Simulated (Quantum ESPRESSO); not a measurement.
# Tuning the work function of Ta(100), part 3 of 8

Aim: how a monolayer of each of several elements shifts the work function of Ta(100).

Quantum ESPRESSO 7.5; plane-wave DFT, PBE, GBRV ultrasoft pseudopotentials.

So far. Step 4 (SCF with pw.x, clean face): Inside the slab this potential holds the local part of the pseudopotentials, which can be repulsive at the nuclei; only its value in the vacuum has a meaning of its own. Step 5 (Projections on atomic orbitals, clean face): The atomic orbitals miss 0.1 % of the occupied states; for empty states the projections can miss much more.

**6. Relaxing the ions, F overlayer**

System of this step: Ta(100), 5 layers, one monolayer of F on hollow sites. The cell holds 6 atoms: 5 Ta and 1 F. Cell: a = 3.310 Å, b = 3.310 Å, c = 25.620 Å, α = 90.0°, β = 90.0°, γ = 90.0°. It derives from Ta. Vacuum lies along c.

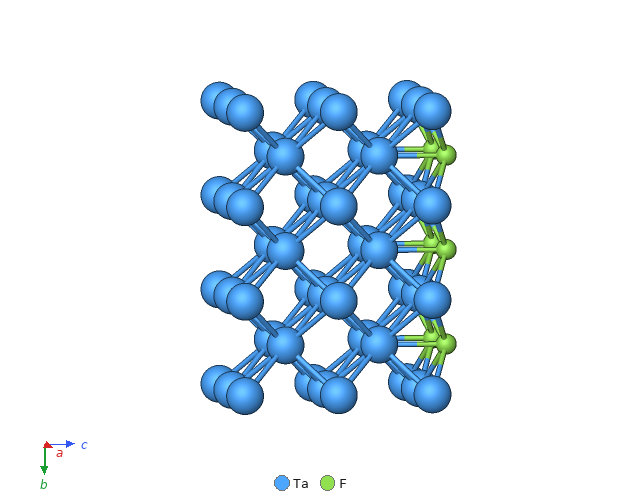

The cell of this step (tantalum blue, fluorine green). 2×3×1 cells are drawn. Some periodic images of atoms are drawn too.

Contents of F.relax.in:

```
&control
  prefix = 'F.relax'
  outdir = './out'
  pseudo_dir = './pseudo'
  nstep = 40
  forc_conv_thr = 0.001
  calculation = 'relax'
/
&system
  ibrav = 0
  nat = 6
  ntyp = 2
  ecutwfc = 40
  ecutrho = 200
  occupations = 'smearing'
  smearing = 'mv'
  degauss = 0.02
/
&electrons
  conv_thr = 1e-07
  mixing_beta = 0.4
  electron_maxstep = 120
  mixing_mode = 'local-TF'
/
&ions
/
ATOMIC_SPECIES
  Ta  180.9479  ta_pbe_v1.uspp.F.UPF
  F   18.9984  f_pbe_v1.4.uspp.F.UPF
CELL_PARAMETERS angstrom
  3.31000000000000 0.00000000000000 0.00000000000000
  0.00000000000000 3.31000000000000 0.00000000000000
  0.00000000000000 0.00000000000000 25.62000000000000
ATOMIC_POSITIONS crystal
  Ta  0.000000000000 0.000000000000 0.323965651835 0 0 0
  Ta  0.500000000000 0.500000000000 0.388563622170 0 0 0
  Ta  0.000000000000 0.000000000000 0.453161592506 0 0 0
  Ta  0.500000000000 0.500000000000 0.517759562842
  Ta  0.000000000000 0.000000000000 0.582357533177
  F   0.500000000000 0.500000000000 0.609957329476
K_POINTS automatic
  8 8 1 0 0 0
```

Command:

```sh
OMP_NUM_THREADS=1 mpirun -n 4 pw.x -nk 4 -in F.relax.in > F.relax.out
```

Log:

```text
[banner, memory and clock lines left out]
Program PWSCF v.7.5 starts
[...]
Message from routine setup:
[...]
number of electrons       =        72.00
     number of Kohn-Sham states=           43
     kinetic-energy cutoff     =      40.0000  Ry
     charge density cutoff     =     200.0000  Ry
[...]
number of k points=    15  Marzari-Vanderbilt smearing, width (Ry)=  0.0200
[...]
Dense  grid:    90381 G-vectors     FFT dimensions: (  30,  30, 225)
[...]
negative rho (up, down):  4.734E-01 0.000E+00
     Starting wfcs are   69 randomized atomic wfcs
[...]
negative rho (up, down):  4.765E-01 0.000E+00
[...]
estimated scf accuracy    <       5.53147095 Ry
[...]
negative rho (up, down):  4.860E-01 0.000E+00
[...]
estimated scf accuracy    <       2.83541638 Ry
[...]
negative rho (up, down):  4.834E-01 0.000E+00
[...]
estimated scf accuracy    <       2.79963339 Ry
[...]
negative rho (up, down):  4.860E-01 0.000E+00
[...]
estimated scf accuracy    <       0.29451624 Ry
[...]
negative rho (up, down):  4.919E-01 0.000E+00
[...]
estimated scf accuracy    <       1.36016030 Ry
[...]
negative rho (up, down):  4.898E-01 0.000E+00
[...]
estimated scf accuracy    <       0.39816532 Ry
[...]
negative rho (up, down):  4.914E-01 0.000E+00
[...]
estimated scf accuracy    <       0.12492675 Ry
[...]
negative rho (up, down):  4.899E-01 0.000E+00
[...]
estimated scf accuracy    <       0.05878157 Ry
[...]
negative rho (up, down):  4.894E-01 0.000E+00
[...]
estimated scf accuracy    <       0.01269499 Ry
[...]
negative rho (up, down):  4.897E-01 0.000E+00
[...]
estimated scf accuracy    <       0.01201113 Ry
[...]
negative rho (up, down):  4.972E-01 0.000E+00
[...]
estimated scf accuracy    <       0.01055606 Ry
[...]
negative rho (up, down):  4.980E-01 0.000E+00
[...]
estimated scf accuracy    <       0.00838549 Ry
[...]
negative rho (up, down):  4.902E-01 0.000E+00
[...]
estimated scf accuracy    <       0.00658830 Ry
[...]
negative rho (up, down):  5.024E-01 0.000E+00
[...]
estimated scf accuracy    <       0.01555359 Ry
[...]
negative rho (up, down):  4.967E-01 0.000E+00
[...]
estimated scf accuracy    <       0.00076758 Ry
[...]
negative rho (up, down):  4.954E-01 0.000E+00
[...]
estimated scf accuracy    <       0.00156400 Ry
[...]
negative rho (up, down):  4.926E-01 0.000E+00
[...]
estimated scf accuracy    <       0.00045740 Ry
[...]
negative rho (up, down):  4.923E-01 0.000E+00
[...]
estimated scf accuracy    <       0.00072562 Ry
[...]
negative rho (up, down):  4.918E-01 0.000E+00
[...]
estimated scf accuracy    <       0.00029122 Ry
[...]
negative rho (up, down):  4.916E-01 0.000E+00
[...]
estimated scf accuracy    <       0.00001017 Ry
[...]
negative rho (up, down):  4.914E-01 0.000E+00
[...]
estimated scf accuracy    <       0.00001199 Ry
[...]
negative rho (up, down):  4.912E-01 0.000E+00
[...]
estimated scf accuracy    <       0.00000949 Ry
[...]
negative rho (up, down):  4.911E-01 0.000E+00
[...]
estimated scf accuracy    <       0.00000502 Ry
[...]
negative rho (up, down):  4.911E-01 0.000E+00
[...]
estimated scf accuracy    <       0.00000016 Ry
[...]
negative rho (up, down):  4.912E-01 0.000E+00
[...]
estimated scf accuracy    <       0.00000049 Ry
[...]
negative rho (up, down):  4.912E-01 0.000E+00
[...]
the Fermi energy is     4.2474 ev
!    total energy              =    -757.79830646 Ry
     estimated scf accuracy    <       0.00000003 Ry
     smearing contrib. (-TS)   =      -0.00053610 Ry
     internal energy E=F+TS    =    -757.79777036 Ry
[...]
one-electron contribution =   -5857.86726392 Ry
     hartree contribution      =    2929.18219532 Ry
     xc contribution           =    -220.25041850 Ry
     ewald contribution        =    2391.13771673 Ry
     convergence has been achieved in  26 iterations
     negative rho (up, down):  4.912E-01 0.000E+00
[...]
Total force =     0.105890     Total SCF correction =     0.000538
[...]
negative rho (up, down):  4.875E-01 0.000E+00
[...]
negative rho (up, down):  4.878E-01 0.000E+00
[...]
estimated scf accuracy    <       0.00483549 Ry
[...]
negative rho (up, down):  4.881E-01 0.000E+00
[...]
estimated scf accuracy    <       0.00159522 Ry
[...]
negative rho (up, down):  4.882E-01 0.000E+00
[...]
estimated scf accuracy    <       0.00018064 Ry
[...]
negative rho (up, down):  4.883E-01 0.000E+00
[...]
estimated scf accuracy    <       0.00013604 Ry
[...]
negative rho (up, down):  4.883E-01 0.000E+00
[...]
estimated scf accuracy    <       0.00002502 Ry
[...]
negative rho (up, down):  4.883E-01 0.000E+00
[...]
estimated scf accuracy    <       0.00000863 Ry
[...]
negative rho (up, down):  4.883E-01 0.000E+00
[...]
estimated scf accuracy    <       0.00000114 Ry
[...]
negative rho (up, down):  4.883E-01 0.000E+00
[...]
estimated scf accuracy    <       0.00000328 Ry
[...]
negative rho (up, down):  4.883E-01 0.000E+00
[...]
estimated scf accuracy    <       0.00000134 Ry
[...]
negative rho (up, down):  4.883E-01 0.000E+00
[...]
estimated scf accuracy    <       0.00000024 Ry
[...]
negative rho (up, down):  4.883E-01 0.000E+00
[...]
the Fermi energy is     4.2167 ev
!    total energy              =    -757.80896193 Ry
     estimated scf accuracy    <       0.00000008 Ry
     smearing contrib. (-TS)   =      -0.00104534 Ry
     internal energy E=F+TS    =    -757.80791659 Ry
[...]
one-electron contribution =   -5864.98697507 Ry
     hartree contribution      =    2932.75690905 Ry
     xc contribution           =    -220.26377606 Ry
     ewald contribution        =    2394.68592549 Ry
     convergence has been achieved in  11 iterations
     negative rho (up, down):  4.883E-01 0.000E+00
[...]
Total force =     0.095146     Total SCF correction =     0.000739
[...]
WARNING: bfgs curvature condition failed, Theta= 0.890
[...]
negative rho (up, down):  4.874E-01 0.000E+00
[...]
negative rho (up, down):  4.876E-01 0.000E+00
[...]
estimated scf accuracy    <       0.00889905 Ry
[...]
negative rho (up, down):  4.880E-01 0.000E+00
[...]
estimated scf accuracy    <       0.00232179 Ry
[...]
negative rho (up, down):  4.881E-01 0.000E+00
[...]
estimated scf accuracy    <       0.00028127 Ry
[...]
negative rho (up, down):  4.911E-01 0.000E+00
[...]
estimated scf accuracy    <       0.00001037 Ry
[...]
negative rho (up, down):  4.907E-01 0.000E+00
[...]
estimated scf accuracy    <       0.00000358 Ry
[...]
negative rho (up, down):  4.906E-01 0.000E+00
[...]
estimated scf accuracy    <       0.00000133 Ry
[...]
negative rho (up, down):  4.905E-01 0.000E+00
[...]
estimated scf accuracy    <       0.00000053 Ry
[...]
negative rho (up, down):  4.905E-01 0.000E+00
[...]
estimated scf accuracy    <       0.00000009 Ry
[...]
negative rho (up, down):  4.905E-01 0.000E+00
[...]
the Fermi energy is     3.7153 ev
!    total energy              =    -757.83708464 Ry
     estimated scf accuracy    <       0.00000002 Ry
     smearing contrib. (-TS)   =      -0.00075269 Ry
     internal energy E=F+TS    =    -757.83633195 Ry
[...]
one-electron contribution =   -5893.28508923 Ry
     hartree contribution      =    2946.41216965 Ry
     xc contribution           =    -220.34143465 Ry
     ewald contribution        =    2409.37802228 Ry
     convergence has been achieved in  14 iterations
     negative rho (up, down):  4.905E-01 0.000E+00
[...]
Total force =     0.026510     Total SCF correction =     0.000146
[...]
negative rho (up, down):  4.914E-01 0.000E+00
[...]
negative rho (up, down):  4.912E-01 0.000E+00
[...]
estimated scf accuracy    <       0.00289859 Ry
[...]
negative rho (up, down):  4.911E-01 0.000E+00
[...]
estimated scf accuracy    <       0.00041126 Ry
[...]
negative rho (up, down):  4.910E-01 0.000E+00
[...]
estimated scf accuracy    <       0.00002486 Ry
[...]
negative rho (up, down):  4.910E-01 0.000E+00
[...]
estimated scf accuracy    <       0.00001622 Ry
[...]
negative rho (up, down):  4.909E-01 0.000E+00
[...]
estimated scf accuracy    <       0.00000846 Ry
[...]
negative rho (up, down):  4.909E-01 0.000E+00
[...]
estimated scf accuracy    <       0.00000350 Ry
[...]
negative rho (up, down):  4.909E-01 0.000E+00
[...]
estimated scf accuracy    <       0.00000129 Ry
[...]
negative rho (up, down):  4.909E-01 0.000E+00
[...]
estimated scf accuracy    <       0.00000028 Ry
[...]
negative rho (up, down):  4.910E-01 0.000E+00
[...]
estimated scf accuracy    <       0.00000018 Ry
[...]
negative rho (up, down):  4.910E-01 0.000E+00
[...]
estimated scf accuracy    <       0.00000010 Ry
[...]
negative rho (up, down):  4.910E-01 0.000E+00
[...]
estimated scf accuracy    <       0.00000005 Ry
[...]
negative rho (up, down):  4.910E-01 0.000E+00
[...]
estimated scf accuracy    <       0.00000002 Ry
[...]
negative rho (up, down):  4.910E-01 0.000E+00
[...]
the Fermi energy is     3.7420 ev
!    total energy              =    -757.83763628 Ry
     estimated scf accuracy    <          7.1E-09 Ry
     smearing contrib. (-TS)   =      -0.00083977 Ry
     internal energy E=F+TS    =    -757.83679651 Ry
[...]
one-electron contribution =   -5888.59311977 Ry
     hartree contribution      =    2944.09891572 Ry
     xc contribution           =    -220.33085308 Ry
     ewald contribution        =    2406.98826062 Ry
     convergence has been achieved in  13 iterations
     negative rho (up, down):  4.910E-01 0.000E+00
[...]
Total force =     0.017689     Total SCF correction =     0.000112
[...]
negative rho (up, down):  4.932E-01 0.000E+00
[...]
negative rho (up, down):  4.931E-01 0.000E+00
[...]
estimated scf accuracy    <       0.00244693 Ry
[...]
negative rho (up, down):  4.931E-01 0.000E+00
[...]
estimated scf accuracy    <       0.00025872 Ry
[...]
negative rho (up, down):  4.931E-01 0.000E+00
[...]
estimated scf accuracy    <       0.00004178 Ry
[...]
negative rho (up, down):  4.931E-01 0.000E+00
[...]
estimated scf accuracy    <       0.00001192 Ry
[...]
negative rho (up, down):  4.931E-01 0.000E+00
[...]
estimated scf accuracy    <       0.00000306 Ry
[...]
negative rho (up, down):  4.931E-01 0.000E+00
[...]
estimated scf accuracy    <       0.00000079 Ry
[...]
negative rho (up, down):  4.931E-01 0.000E+00
[...]
estimated scf accuracy    <       0.00000043 Ry
[...]
negative rho (up, down):  4.931E-01 0.000E+00
[...]
estimated scf accuracy    <       0.00000012 Ry
[...]
negative rho (up, down):  4.931E-01 0.000E+00
[...]
estimated scf accuracy    <       0.00000007 Ry
[...]
negative rho (up, down):  4.930E-01 0.000E+00
[...]
estimated scf accuracy    <       0.00000004 Ry
[...]
negative rho (up, down):  4.930E-01 0.000E+00
[...]
estimated scf accuracy    <       0.00000003 Ry
[...]
negative rho (up, down):  4.930E-01 0.000E+00
[...]
estimated scf accuracy    <       0.00000520 Ry
[...]
negative rho (up, down):  4.932E-01 0.000E+00
[...]
estimated scf accuracy    <       0.00000217 Ry
[...]
negative rho (up, down):  4.931E-01 0.000E+00
[...]
estimated scf accuracy    <       0.00000083 Ry
[...]
negative rho (up, down):  4.931E-01 0.000E+00
[...]
estimated scf accuracy    <       0.00000057 Ry
[...]
negative rho (up, down):  4.930E-01 0.000E+00
[...]
estimated scf accuracy    <       0.00000024 Ry
[...]
negative rho (up, down):  4.930E-01 0.000E+00
[...]
estimated scf accuracy    <       0.00000030 Ry
[...]
negative rho (up, down):  4.930E-01 0.000E+00
[...]
estimated scf accuracy    <       0.00000006 Ry
[...]
negative rho (up, down):  4.930E-01 0.000E+00
[...]
estimated scf accuracy    <       0.00000002 Ry
[...]
negative rho (up, down):  4.930E-01 0.000E+00
[...]
estimated scf accuracy    <          8.3E-09 Ry
[...]
negative rho (up, down):  4.930E-01 0.000E+00
[...]
the Fermi energy is     3.7050 ev
!    total energy              =    -757.83858927 Ry
     estimated scf accuracy    <          3.2E-09 Ry
     smearing contrib. (-TS)   =      -0.00117467 Ry
     internal energy E=F+TS    =    -757.83741460 Ry
[...]
one-electron contribution =   -5868.75828217 Ry
     hartree contribution      =    2934.09514017 Ry
     xc contribution           =    -220.30172229 Ry
     ewald contribution        =    2397.12744969 Ry
     convergence has been achieved in  15 iterations
     negative rho (up, down):  4.930E-01 0.000E+00
[...]
Total force =     0.010988     Total SCF correction =     0.000045
[...]
negative rho (up, down):  4.921E-01 0.000E+00
[...]
negative rho (up, down):  4.920E-01 0.000E+00
[...]
estimated scf accuracy    <       0.00047663 Ry
[...]
negative rho (up, down):  4.920E-01 0.000E+00
[...]
estimated scf accuracy    <       0.00015868 Ry
[...]
negative rho (up, down):  4.921E-01 0.000E+00
[...]
estimated scf accuracy    <       0.00004197 Ry
[...]
negative rho (up, down):  4.922E-01 0.000E+00
[...]
estimated scf accuracy    <       0.00001466 Ry
[...]
negative rho (up, down):  4.922E-01 0.000E+00
[...]
estimated scf accuracy    <       0.00000312 Ry
[...]
negative rho (up, down):  4.922E-01 0.000E+00
[...]
estimated scf accuracy    <       0.00000120 Ry
[...]
negative rho (up, down):  4.921E-01 0.000E+00
[...]
estimated scf accuracy    <       0.00000055 Ry
[...]
negative rho (up, down):  4.921E-01 0.000E+00
[...]
estimated scf accuracy    <       0.00000031 Ry
[...]
negative rho (up, down):  4.920E-01 0.000E+00
[...]
estimated scf accuracy    <       0.00000015 Ry
[...]
negative rho (up, down):  4.920E-01 0.000E+00
[...]
estimated scf accuracy    <       0.00000007 Ry
[...]
negative rho (up, down):  4.920E-01 0.000E+00
[...]
estimated scf accuracy    <       0.00000002 Ry
[...]
negative rho (up, down):  4.920E-01 0.000E+00
[...]
estimated scf accuracy    <          9.5E-09 Ry
[...]
negative rho (up, down):  4.920E-01 0.000E+00
[...]
```

Elapsed: 9.5 min, on 4 MPI ranks of Intel Xeon Platinum 8559C (Emerald Rapids), shared host; peak memory 1.1 GiB; 38 min of CPU time.

The steps of the relaxation:

| step | energy less that of the first step (eV) | largest force (eV/Å) |
| --- | --- | --- |
| 1 | 0.0000 | 1.9972 |
| 2 | -0.1450 | 1.7806 |
| 3 | -0.2854 | 1.4684 |
| 4 | -0.4456 | 0.9938 |
| 5 | -0.5276 | 0.5043 |
| 6 | -0.5351 | 0.2802 |
| 7 | -0.5434 | 0.2429 |
| 8 | -0.5481 | 0.2178 |
| 9 | -0.5510 | 0.2843 |
| 10 | -0.5545 | 0.2984 |
| 11 | -0.5596 | 0.2548 |
| 12 | -0.5642 | 0.1229 |
| 13 | -0.5651 | 0.0472 |
| 14 | -0.5654 | 0.0063 |

The atoms that moved most (Å):

| atom | dx | dy | dz | length |
| --- | --- | --- | --- | --- |
| F6 | 0.000 | 0.000 | 0.414 | 0.414 |
| Ta5 | 0.000 | 0.000 | -0.138 | 0.138 |

Final coordinates:

```xyz
6
Lattice="3.3100 0.0000 0.0000 0.0000 3.3100 0.0000 0.0000 0.0000 25.6200" Properties=species:S:1:pos:R:3
Ta    0.0000    0.0000    8.3000
Ta    1.6550    1.6550    9.9550
Ta    0.0000    0.0000   11.6100
Ta    1.6550    1.6550   13.2655
Ta    0.0000    0.0000   14.7820
F     1.6550    1.6550   16.0407
```

The relaxation lowers the energy by 94 meV an atom. On the free atoms the largest force ends at 0.006 eV/Å.

This step gave:

| Item | Value |
| --- | --- |
| free energy | -10310.9366 eV |
| Fermi energy | 3.622 eV |

[end of part 3 of 8]

[Logs are printed without paths, hosts, clocks, repeated set-up lines and the standing remarks that a program may print on its own settings, such as how far it seeks lower states.]

[Hosts, paths, dates, database ids (printed as entryN), source tags and the programs' standing remarks are cut or masked in the printed files.]

[Maps of the electrostatic potential energy from the unnamed code leave out the sawtooth potential of an applied field or a dipole correction, so their vacuum need not be flat; planar profiles and work functions include it.]
